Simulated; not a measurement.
# Au(100) / 1 layer LiH / Au(100): current against voltage, part 2 of 2

Aim: the current through Au(100) / 1 layer LiH / Au(100) against voltage, with the density solved under bias.

unnamed code; plane-wave DFT, PBE+D3(BJ), PAW files; relaxation of a short slab with its lowest layers held; PAW set soft_1 (the session's first sound run).

So far. Step 2 (Relaxing the junction's middle): One spacing between layers goes from 2.90 Å at the start to 1.86 Å. The largest force component on a free atom ends at 0.014 eV/Å, under the tolerance of 0.03, after 15 steps.

### 3. The bias sweep

This step: plane-wave DFT, PBE, PAW files; density and current solved under bias between two reservoirs (Landauer), middle relaxed in a short slab, bulk layers laid on; PAW set soft_1.

System of this step: Au(100) / 1 layer LiH / Au(100). The cell holds 27 atoms: 25 Au, 1 H and 1 Li. Cell: a = 2.884 Å, b = 2.884 Å, c = 64.793 Å, α = 90.0°, β = 90.0°, γ = 90.0°. It derives from LiH and Au. Regions: left lead, 13 atoms (13 Au); barrier, 2 atoms (1 H and 1 Li); right lead, 12 atoms (12 Au). Vacuum lies along c.

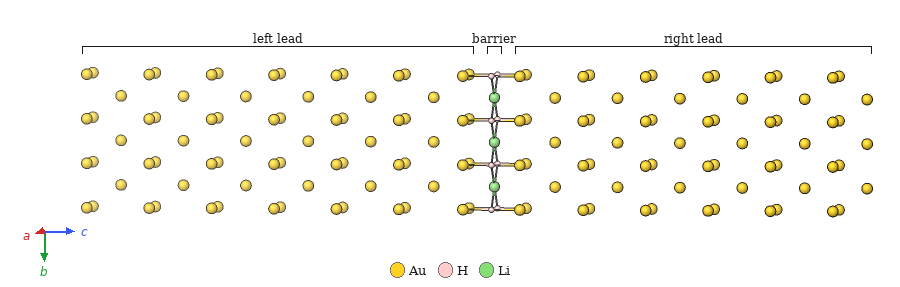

The cell of this step (gold yellow, hydrogen pink, lithium green). 1×3×1 cells are drawn. Some periodic images of atoms are drawn too.

File input.yaml:

```yaml
crystal:
  lattice:
    - [2.8837582304, 0.0, 0.0]
    - [0.0, 2.8837582304, 0.0]
    - [0.0, 0.0, 64.7925503617]
  atoms:
    - { symbol: Au, position: [0.0, 0.0, 0.1080371117] }
    - { symbol: Au, position: [0.5, 0.5, 0.1395087082] }
    - { symbol: Au, position: [0.0, 0.0, 0.1709803047] }
    - { symbol: Au, position: [0.5, 0.5, 0.2024519011] }
    - { symbol: Au, position: [0.0, 0.0, 0.2339234976] }
    - { symbol: Au, position: [0.5, 0.5, 0.2653950941] }
    - { symbol: Au, position: [0.0, 0.0, 0.2968666906] }
    - { symbol: Au, position: [0.5, 0.5, 0.3283382871] }
    - { symbol: Au, position: [0.0, 0.0, 0.3598098835] }
    - { symbol: Au, position: [0.5, 0.5, 0.39128148] }
    - { symbol: Au, position: [0.0, 0.0, 0.4227530765] }
    - { symbol: Au, position: [0.5, 0.5, 0.4548446202] }
    - { symbol: Au, position: [0.0, 0.0, 0.4873399092] }
    - { symbol: H, position: [0.0, 0.0, 0.5160626294] }
    - { symbol: Li, position: [0.5, 0.5, 0.5160755431] }
    - { symbol: Au, position: [0.0, 0.0, 0.544795984] }
    - { symbol: Au, position: [0.5, 0.5, 0.5772469235] }
    - { symbol: Au, position: [0.0, 0.0, 0.60871852] }
    - { symbol: Au, position: [0.5, 0.5, 0.6401901165] }
    - { symbol: Au, position: [0.0, 0.0, 0.6716617129] }
    - { symbol: Au, position: [0.5, 0.5, 0.7031333094] }
    - { symbol: Au, position: [0.0, 0.0, 0.7346049059] }
    - { symbol: Au, position: [0.5, 0.5, 0.7660765024] }
    - { symbol: Au, position: [0.0, 0.0, 0.7975480989] }
    - { symbol: Au, position: [0.5, 0.5, 0.8290196953] }
    - { symbol: Au, position: [0.0, 0.0, 0.8604912918] }
    - { symbol: Au, position: [0.5, 0.5, 0.8919628883] }
kpoints:
  mp_grid: { grid: [7, 7, 1] }
hamiltonian:
  xc: pbe
  pseudopotentials: { kind: paw, paw: { folder: soft_1 } }
scf:
  occupations: { method: fermi_dirac, width: 0.1 }
  max_iter: 80
output:
  current_voltage:
    leads: [[4, 6], [21, 23]]
    bias: [0.25, 0.5, 1.0]
    kmesh: [18, 18]
    de: 0.036
    electrode_ends: [12, 15]
  write_potential: true
  write_density: true
  volumetric_format: npy
  elf: true
```

On the command line:

```bash
$ dft run input.yaml --threads 4 --pin off --max-ram 15360MiB --backend cpu --events-out ev --progress --plain --runs-dir out
```

Numbers of over 12 decimals in the logs are rounded to 6 here.

The program printed:

```text
[...]
Crystal: 27 atoms, lattice volume = 538.819 Å³
Basis set: ecut = 420 eV, 10477 PW (Γ)
Bands: 288, of which v1, the nominal top of the filled ones, is band 240 counted from 1 (239 counted from 0)
Symmetry: 8 space group operations
[...]
k-points: 10 of 49
[...]
SCF iter   1: F=—  HF=-329009.469310 eV  |F-HF|=—  |Δ(HF+E_count)|=         —  Δρ=6.52e-2  dr2=5.91e1  ethr=3.10e-3  ⟨swp⟩=5.8  Hψ=10508  notcnv=0  defer=102
[...]
SCF iter   9: F=-329000.851178 eV  HF=-329000.851178 eV  |F-HF|=2.52e-8  |Δ(HF+E_count)|=   1.35e-7  Δρ=3.94e-6  dr2=6.95e-8  ethr=2.09e-11  ⟨swp⟩=15.4  Hψ=14625  notcnv=0
SCF 1 converged in 9 iterations: F = -329000.851178 eV  dr2 = 6.95e-8
[...]
bias +0 V, iteration  1: dr2 1.15e-1 eV, mean Fermi level 15.4083 eV
bias +0 V, iteration  2: dr2 9.98e-3 eV, mean Fermi level 15.4051 eV
bias +0 V, iteration  3: dr2 3.15e-4 eV, mean Fermi level 15.4079 eV
bias +0 V, iteration  4: dr2 2.37e-5 eV, mean Fermi level 15.4085 eV
bias +0 V, iteration  5: dr2 3.26e-6 eV, mean Fermi level 15.4086 eV
bias +0 V, iteration  6: dr2 4.33e-7 eV, mean Fermi level 15.4087 eV
bias +0 V, iteration  7: dr2 8.89e-9 eV, mean Fermi level 15.4087 eV
bias +0.25 V, iteration  1: dr2 3.59e0 eV, mean Fermi level 15.4087 eV
bias +0.25 V, iteration  2: dr2 5.10e-1 eV, mean Fermi level 15.4079 eV
bias +0.25 V, iteration  3: dr2 2.54e-2 eV, mean Fermi level 15.4081 eV
bias +0.25 V, iteration  4: dr2 3.36e-4 eV, mean Fermi level 15.4081 eV
bias +0.25 V, iteration  5: dr2 5.53e-5 eV, mean Fermi level 15.4080 eV
bias +0.25 V, iteration  6: dr2 6.35e-6 eV, mean Fermi level 15.4081 eV
bias +0.25 V, iteration  7: dr2 5.09e-7 eV, mean Fermi level 15.4081 eV
bias +0.25 V, iteration  8: dr2 6.07e-8 eV, mean Fermi level 15.4081 eV
bias +0.5 V, iteration  1: dr2 4.23e-4 eV, mean Fermi level 15.4082 eV
bias +0.5 V, iteration  2: dr2 1.85e-5 eV, mean Fermi level 15.4083 eV
bias +0.5 V, iteration  3: dr2 2.53e-6 eV, mean Fermi level 15.4083 eV
bias +0.5 V, iteration  4: dr2 1.33e-6 eV, mean Fermi level 15.4084 eV
bias +0.5 V, iteration  5: dr2 1.98e-8 eV, mean Fermi level 15.4084 eV
bias +1 V, iteration  1: dr2 1.21e-2 eV, mean Fermi level 15.4109 eV
bias +1 V, iteration  2: dr2 1.85e-3 eV, mean Fermi level 15.4103 eV
bias +1 V, iteration  3: dr2 1.36e-4 eV, mean Fermi level 15.4098 eV
bias +1 V, iteration  4: dr2 1.61e-4 eV, mean Fermi level 15.4110 eV
bias +1 V, iteration  5: dr2 3.80e-6 eV, mean Fermi level 15.4102 eV
bias +1 V, iteration  6: dr2 1.40e-7 eV, mean Fermi level 15.4101 eV
bias +1 V, iteration  7: dr2 8.01e-9 eV, mean Fermi level 15.4101 eV
transmission: 200 of 1980 steps passed
transmission: 396 of 1980 steps passed
[...]
transmission: 1980 of 1980 steps passed
WARN: The output density's exchange-correlation potential varies sharply where the density is thin. Do not read a vacuum level from v_tot or v_xc, or from such a field of the output density. On a cell that repeats whose density bears no net charge and no dipole along the vacuum's axis use v_es (v_loc + v_h of the components); under efield.dipole_correction with no amplitude use v_es + v_field, which holds any externa [...]
SCF converged after 9 iterations
Free energy (F): -329000.851178 eV
[...]
Internal energy: -329000.660758 eV  (E = F + TS)
E sigma→0 (E₀):  -329000.755968 eV
Entropy (-TS):   -0.190419 eV (-7.053 meV/atom)
Fermi energy:    15.392582 eV
[...]
--- Band table (eV; the first three rows and the last of 10) ---
  k-point 0: bands = [... 236 lower, 13.5891, 13.5891, 13.6163, 13.6163, 13.6465, 13.6471, 13.7514, 13.7514, ... 44 higher]
  k-point 1: bands = [... 236 lower, 13.5408, 13.5587, 13.5928, 13.5977, 13.6784, 13.7399, 13.7401, 14.0508, ... 44 higher]
  k-point 2: bands = [... 236 lower, 13.4989, 13.6081, 13.6361, 13.6367, 13.9918, 14.4247, 14.8935, 15.3985, ... 44 higher]
  k-point 9: bands = [... 236 lower, 17.4845, 17.6472, 17.7320, 17.9527, 17.9744, 18.2951, 18.3002, 18.5231, ... 44 higher]
--- Current–voltage curve ---
  leads      : [4, 6] from 7.00 to 27.39 and [21, 23] from 37.40 to 57.79 Å, reservoirs outside 19.98 and 44.82
  electrodes : end at 31.58 and 35.30 Å
  density    : 305 bands, filled at a thermal energy of 1.000e-1 eV; current at 300 K
  bias (V)   current (A)   every other point   every other energy   edges, levels   drop (V)   electrons moved   misfit (meV)   iterations
        +0      0.0000e0            0.0000e0             0.0000e0        0.0000e0     +0.000            0.00e0           69.4   7
     +0.25     1.3216e-5           1.2478e-5            1.3215e-5       6.6073e-9     +0.111           1.22e-3           73.4   8
      +0.5     2.6229e-5           2.4931e-5            2.6233e-5       5.2389e-9     +0.220           2.43e-3           89.3   5
        +1     5.2084e-5           4.9646e-5            5.2084e-5       1.1326e-9     +0.430           4.78e-3          127.2   7
  At 0 V the conductance is 5.3264e-5 S, 6.4050e14 S/m².
```

Elapsed: 15 min, on 4 threads of Arm Neoverse V1, shared host; peak memory 4.1 GiB.

In the SCF lines HF is the Harris–Foulkes energy and dr2 the Hartree energy of the density residual, in eV; the loop may stop once dr2 is under the threshold and the program's other checks hold. Hψ counts applications of the Hamiltonian.

Numbers from this step:

```yaml
free_energy: -329000.8512 eV
energy_at_zero_smearing: -329000.7560 eV
fermi_energy: 15.39 eV
conductance_at_0_v: 6.40e14 S/m²
conductance_at_0_v_per_cell: 0.6874 G₀
current_at_0p25_v: 1.32e-5 A
voltage_drop_at_0p25_v: 0.1106 V
current_at_0p5_v: 2.62e-5 A
voltage_drop_at_0p5_v: 0.2204 V
current_at_1_v: 5.21e-5 A
voltage_drop_at_1_v: 0.4296 V
cell_area: 8.316 Å²
i_v_at_the_lowest_positive_bias_per_cell: 0.6823 G₀
```

Cell area 8.316 Å². The current through one cell, I by bias:

| bias (V) | current through one cell, I (μA) |
| --- | --- |
| 0.000 | 0 |
| 0.250 | 13.2 |
| 0.500 | 26.2 |
| 1.000 | 52.1 |

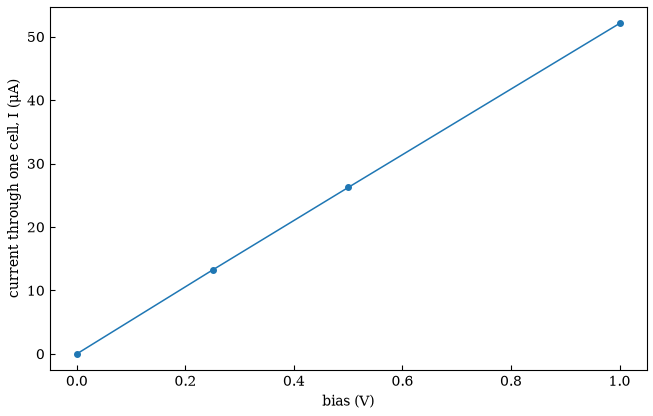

Current through one cell, I against bias.

Curves for up to five of the biases; the window between the two Fermi levels is ±V/2. Transmission per spin, zone mean against energy, zero at the mean Fermi level; read off at these points:

| energy (eV) | 0 V | 0.25 V | 0.5 V | 1 V |
| --- | --- | --- | --- | --- |
| -0.60 | - | - | - | 0.673 |
| -0.40 | - | - | 0.674 | 0.671 |
| -0.20 | 0.673 | 0.673 | 0.671 | 0.672 |
| -0.04 | 0.688 | 0.685 | 0.680 | 0.669 |
| 0.00 | 0.685 | 0.687 | 0.656 | 0.673 |
| 0.07 | 0.696 | 0.683 | 0.686 | 0.666 |
| 0.14 | 0.688 | 0.692 | 0.683 | 0.676 |
| 0.20 | 0.694 | 0.677 | 0.673 | 0.673 |
| 0.29 | - | 0.691 | 0.681 | 0.679 |
| 0.36 | - | 0.689 | 0.688 | 0.674 |
| 0.40 | - | - | 0.687 | 0.678 |
| 0.60 | - | - | - | 0.686 |

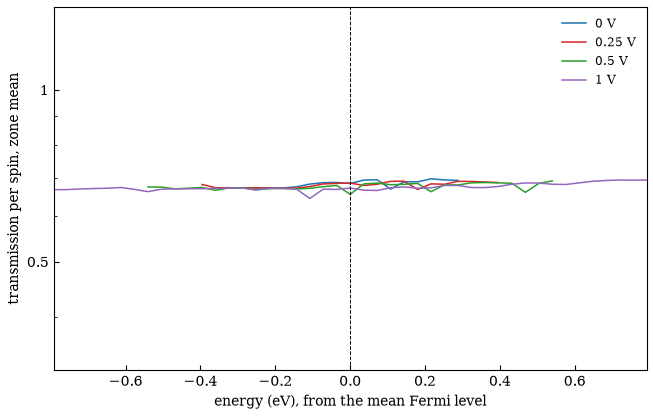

Transmission per spin, zone mean, plotted against energy.

Table of open channels of the leads at 0 V, zone mean by energy, zero at the Fermi level:

| energy (eV) | channels left | channels right |
| --- | --- | --- |
| -0.288 | 0.892 | 0.892 |
| -0.252 | 0.892 | 0.892 |
| -0.216 | 0.892 | 0.904 |
| -0.180 | 0.904 | 0.904 |
| -0.144 | 0.917 | 0.917 |
| -0.108 | 0.929 | 0.929 |
| -0.072 | 0.929 | 0.929 |
| -0.036 | 0.929 | 0.929 |
| 0.000 | 0.941 | 0.941 |
| 0.036 | 0.966 | 0.966 |
| 0.072 | 0.966 | 0.966 |
| 0.108 | 0.966 | 0.941 |
| 0.144 | 0.966 | 0.966 |
| 0.180 | 0.978 | 0.978 |
| 0.216 | 0.991 | 0.991 |
| 0.252 | 0.978 | 0.978 |
| 0.288 | 0.966 | 0.966 |

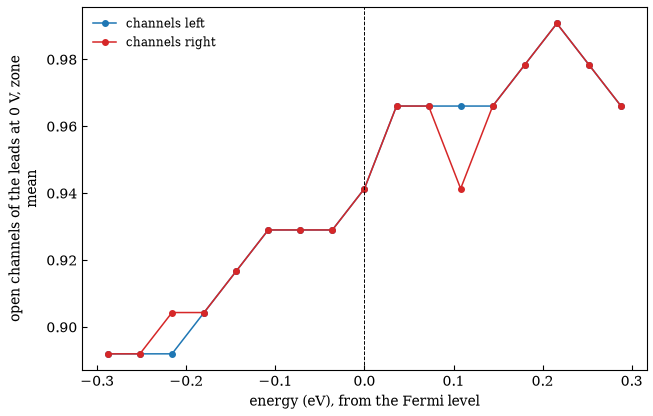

Open channels of the leads at 0 V, zone mean against energy.

Table of Hartree potential energy less that at 0 V, planar mean by z:

| z (Å) | 0.25 V (eV) | 0.5 V (eV) | 1 V (eV) |
| --- | --- | --- | --- |
| 0 | -0.00349 | -0.00569 | -0.00372 |
| 5 | 0.105 | 0.209 | 0.424 |
| 10 | 0.108 | 0.218 | 0.442 |
| 15 | 0.0719 | 0.144 | 0.290 |
| 20 | 0.0512 | 0.102 | 0.200 |
| 25 | 0.0498 | 0.101 | 0.200 |
| 30 | 0.0435 | 0.0864 | 0.165 |
| 35 | -0.0305 | -0.0602 | -0.123 |
| 40 | -0.0495 | -0.0989 | -0.199 |
| 45 | -0.0583 | -0.118 | -0.238 |
| 50 | -0.0752 | -0.153 | -0.316 |
| 55 | -0.111 | -0.224 | -0.453 |
| 60 | -0.105 | -0.207 | -0.409 |

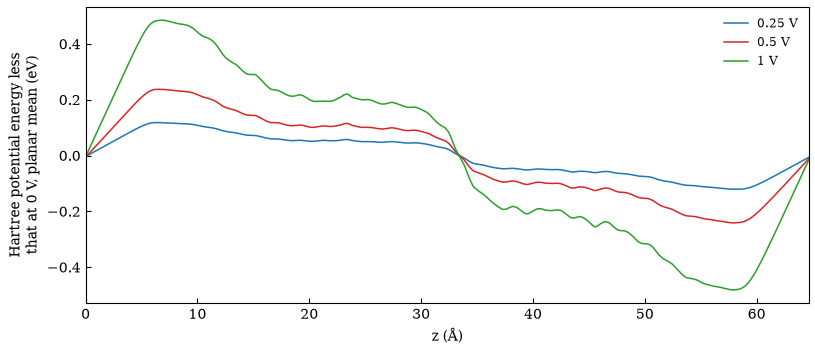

Hartree potential energy less that at 0 V, planar mean against z.

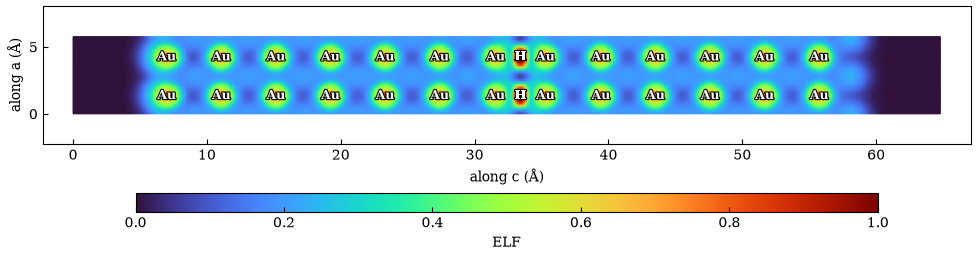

ELF in the ca plane at fractional y = 0.000, with atoms of Au and H within 0.2 Å of it. It is the smooth field of the valence electrons, not physical close to the nuclei. The map starts off the cell's origin, so that atoms lie inside it.

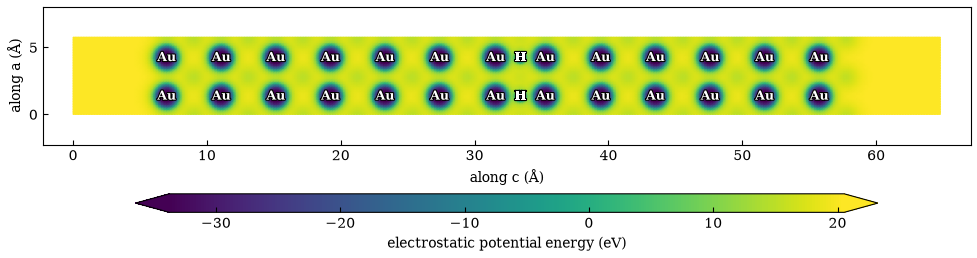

Electrostatic potential energy in the ca plane at fractional y = 0.000, with atoms of Au and H within 0.2 Å of it. With pseudopotentials it is smooth inside the atoms' cores, unlike the true potential. The map starts off the cell's origin, so that atoms lie inside it.

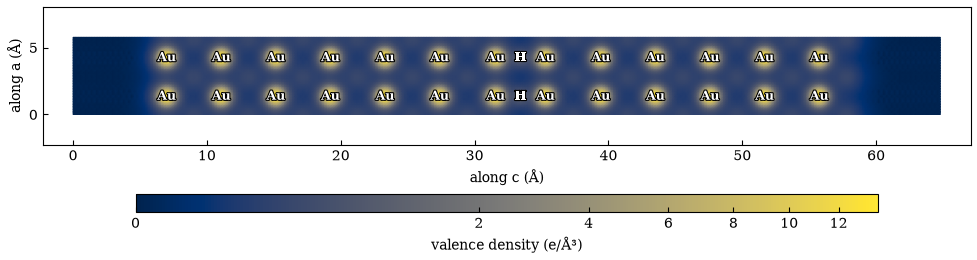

Valence density in the ca plane at fractional y = 0.000, with atoms of Au and H within 0.2 Å of it. It is the smooth field of the valence electrons, not physical close to the nuclei. The map starts off the cell's origin, so that atoms lie inside it. The colour scale is stretched toward low values.

The biased cycles converged, and the potential of a lead differs from one period to the next by at most 127 meV, more than the few hundredths of an eV wanted.

By hand: at 1 V the transmission averages 0.672 per spin between −V/2 and V/2, so I ≈ G0 T V = 7.748×10⁻⁵ S × 0.672 × 1 V = 5.2e-5 A, against 5.2e-5 A from the program's sum.

### 4. Differences of the sweep

This step: plane-wave DFT, PBE, PAW files; density and current solved under bias between two reservoirs (Landauer), differences of the sweep; PAW set soft_1.

dI/dV by differences against bias:

| bias (V) | dI/dV by differences (G0 a cell) |
| --- | --- |
| 0.125 | 0.682 |
| 0.375 | 0.672 |
| 0.750 | 0.667 |

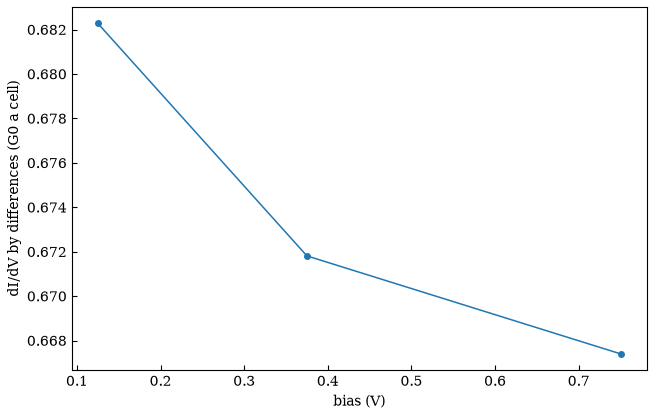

dI/dV by differences against bias.

### 5. What came out

```
conductance at 0 V        : 6.4e14 S/m²
current density at 0.25 V : 1.59e14 A/m²
current density at 0.5 V  : 3.15e14 A/m²
current density at 1 V    : 6.26e14 A/m²
voltage drop at 1 V       : 0.430 V
```

What this shows: The junction passes 6.3e14 A/m² at 1 V and has a conductance of 6.4e14 S/m² at 0 V. With 0.69 G0 per surface cell the junction passes 73 % of the leads' 0.94 channels, far from deep tunnelling. 43.0 % of the bias falls between the cuts in the two leads at 1 V, the rest at the reservoirs. I/V changes by a factor of 0.99 from 0.25 to 1 V: the curve is close to ohmic. The leads' potential fails to repeat by up to 127 meV, more than the few hundredths of an eV wanted. On every other k-point the current differs by up to 5.6 % (at 0.25 V), a sign, though no proof, that the mesh serves. So thin a layer is no tunnel barrier yet. Spin-orbit coupling is left out, which matters for Au. The LiH is strained by -0.12 % in plane.

[Logs are printed without paths, hosts, clocks, repeated set-up lines and the standing remarks that a program may print on its own settings, such as how far it seeks lower states.]

[Hosts, paths, dates, database ids (printed as entryN), source tags and the programs' standing remarks are cut or masked in the printed files.]
